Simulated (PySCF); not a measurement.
# Excited-state calculation, with input and output: C₅H₁₀O₂Si

- system: C₅H₁₀O₂Si
- method: TDDFT wB97X-D/def2-SVPD, vertical, gas phase, core orbitals frozen in the response (PySCF 2.14.0)

The geometry comes from this level: GFN2-xTB. It belongs to a series of runs on one base structure; here: terminal C group replaced by H.

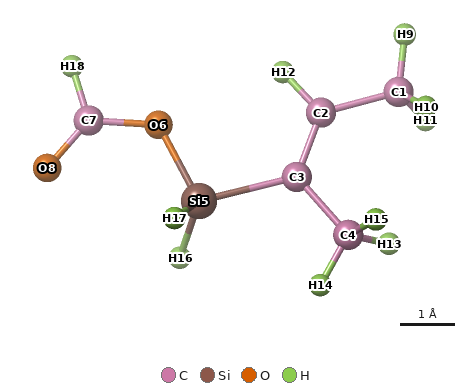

Figure 1. The structure as given in the input (ball-and-stick view, seen at a tilt; atoms are numbered from 1 in the order of the input).

**Input**
```
{"job": {"kind": "uv", "xc": "wB97X-D", "basis": "def2-SVPD", "nstates": 8, "ntriplets": 3}, "charge": 0, "multiplicity": 1}
C      2.419030     1.123407     0.040324
C      0.953415     0.833573     0.003501
C      0.424934    -0.392536     0.006907
C      1.308653    -1.607109     0.053792
Si    -1.419829    -0.722153    -0.032082
O     -2.078865     0.821160    -0.034334
C     -3.368879     1.011131    -0.077555
O     -4.199293     0.154014    -0.125354
H      2.604826     2.178469     0.221397
H      2.908766     0.539484     0.818849
H      2.882443     0.850705    -0.909115
H      0.295067     1.689250    -0.036211
H      2.052736    -1.573376    -0.740543
H      0.726451    -2.516906    -0.054408
H      1.841128    -1.653216     1.003485
H     -1.850053    -1.405435    -1.250447
H     -1.897082    -1.413857     1.164202
H     -3.612207     2.089714    -0.064066
```

The first line tells a small driver script what to run in PySCF; the rest is the geometry in Å.

Machine: 1 CPU thread, shared host.

Launched with:
```bash
OMP_NUM_THREADS=1 python <driver script> task.json out
```

**Log**
```
coarse grid: 15432 points
cycle   1  E = -635.7935266748  dE =  1.258e+00  |g| = 9.364e-01  |ddm| = 6.704e+00
cycle   2  E = -635.7102971600  dE =  8.323e-02  |g| = 1.215e+00  |ddm| = 2.903e+00
cycle   3  E = -635.9691894288  dE = -2.589e-01  |g| = 1.371e-01  |ddm| = 1.553e+00
cycle   4  E = -635.9721102594  dE = -2.921e-03  |g| = 6.987e-02  |ddm| = 2.752e-01
cycle   5  E = -635.9730072987  dE = -8.970e-04  |g| = 1.114e-02  |ddm| = 1.094e-01
cycle   6  E = -635.9730387402  dE = -3.144e-05  |g| = 3.301e-03  |ddm| = 3.080e-02
cycle   7  E = -635.9730423289  dE = -3.589e-06  |g| = 8.867e-04  |ddm| = 1.098e-02
final grid: 144104 points
cycle   8  E = -636.0729774961  dE = -1.037e-04  |g| = 3.826e-03  |ddm| = 2.056e-01
cycle   9  E = -636.0729803442  dE = -2.848e-06  |g| = 2.735e-03  |ddm| = 2.760e-02
cycle  10  E = -636.0729818512  dE = -1.507e-06  |g| = 7.206e-04  |ddm| = 5.372e-03
cycle  11  E = -636.0729819722  dE = -1.211e-07  |g| = 2.767e-04  |ddm| = 2.282e-03
cycle  12  E = -636.0729819924  dE = -2.019e-08  |g| = 5.342e-05  |ddm| = 6.510e-04
cycle  13  E = -636.0729819939  dE = -1.449e-09  |g| = 1.591e-05  |ddm| = 2.072e-04
cycle  14  E = -636.0729819940  dE = -1.141e-10  |g| = 1.168e-05  |ddm| = 6.238e-05
```

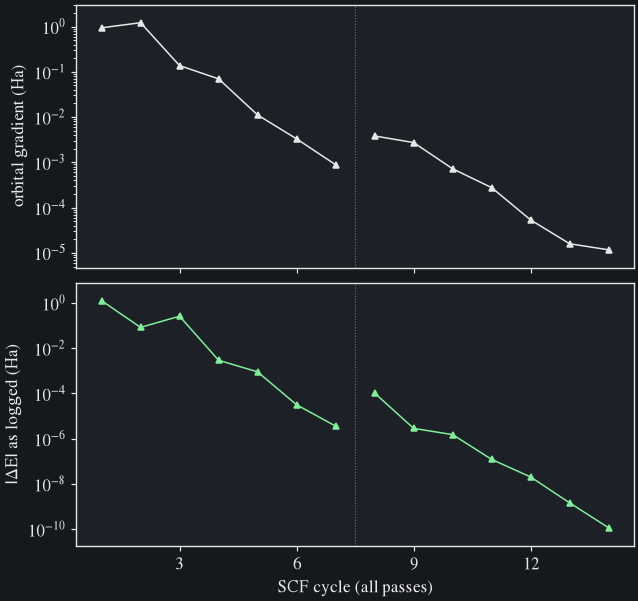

Figure 2. Convergence of the self-consistent field: orbital gradient and size of the energy change against the SCF cycle. The dotted line marks the change from a coarse to the final integration grid. The first 7 cycles use a coarse grid, the final grid takes over at cycle 8, and the field converges after 14 cycles in all.

```
converged SCF energy = -636.0729819940

Static polarisability (au): isotropic 91.911, principal 68.140 93.857 113.736

Singlet excitations
state   eV       nm        f      main configurations
  1   5.9198    209.4   0.00129   H-1->L+1 0.87, H-1->L 0.11
  2   6.7128    184.7   0.40194   H->L 0.92
  3   6.9770    177.7   0.00042   H-2->L 0.74, H->L+3 0.10
  4   7.0281    176.4   0.00154   H->L+2 0.72, H-2->L 0.12, H->L+3 0.10
  5   7.0948    174.8   0.00874   H->L+3 0.68, H->L+2 0.13
  6   7.6600    161.9   0.00367   H->L+1 0.93
  7   8.1200    152.7   0.00098   H->L+4 0.68, H->L+5 0.15
  8   8.1539    152.1   0.00304   H-1->L+3 0.29, H-3->L+1 0.25, H-2->L+3 0.18

Triplet excitations (Tamm-Dancoff, eV): 4.1262 5.4088 6.3267
```

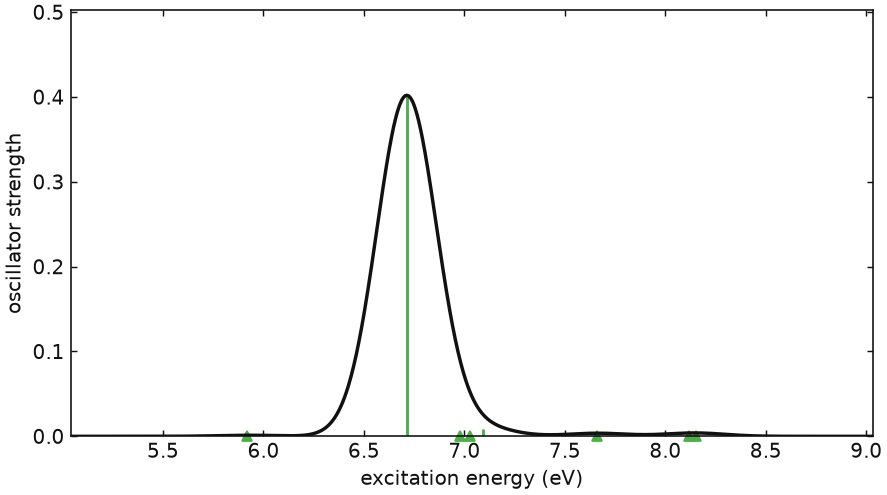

Figure 3. Computed excitations as sticks (degenerate states added up, dark ones marked on the axis), with a Gaussian envelope of 0.35 eV full width at half maximum, scaled to the tallest. Of the 8 states the lowest lies at 5.92 eV (f = 0.001); the strongest line is at 6.71 eV, or 185 nm (f = 0.402).

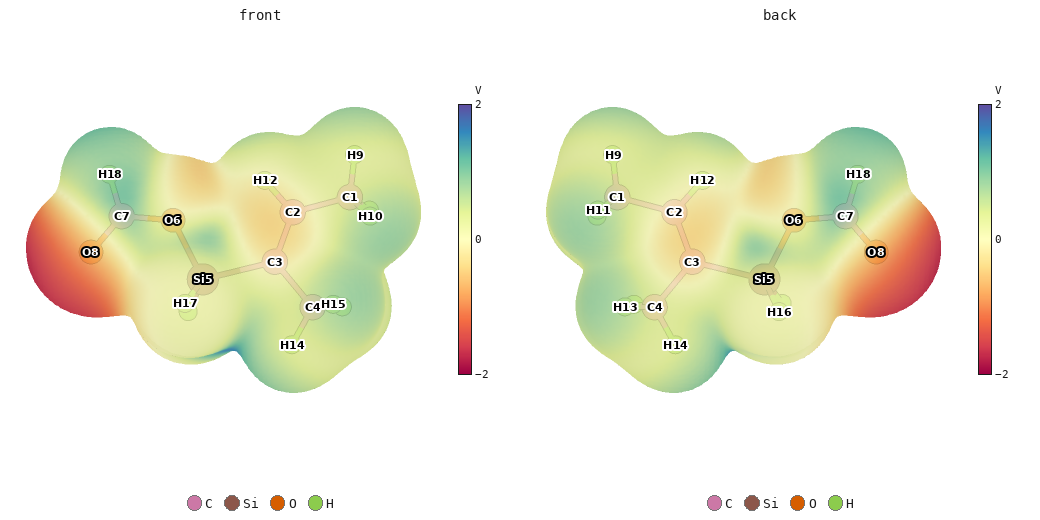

Figure 4. The molecular electrostatic potential painted on the density surface at 0.002 e/bohr³, seen face on and from behind; red is negative and blue positive. Its dipole moment is 3.29 D.

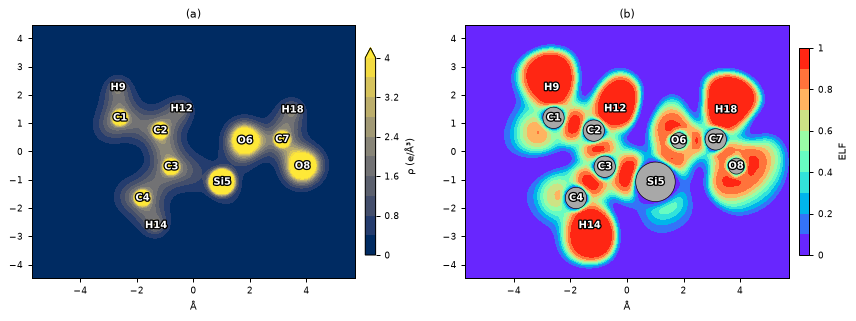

Figure 5. (a) electron density; (b) electron localisation function on the plane of atoms O6, C7 and O8. Grey discs, where drawn, cover atomic cores. Atoms in the plane: C, Si, O and H. C–C (1.34 Å): ρ at the midpoint is about 2.3 e/Å³; the ELF peaks at about 0.95 between the atoms (a double or triple bond). C–H (1.08 Å): ρ is about 2 e/Å³ halfway; the ELF climbs to about 1 towards the hydrogen, as it does in any bond to H; a covalent bond by its length.

**Key numbers**

```tsv
quantity	value
outcome	converged
total energy	−636.072982 hartree
HOMO	−9.14 eV
LUMO	1.49 eV
dipole moment	3.29 D
mean polarisability	91.91 a.u.
lowest singlet excitation	5.92 eV
wall time	86 s
peak memory	1.1 GiB
```

Hardware: one thread of Arm Neoverse V2. The machine was shared with other jobs.
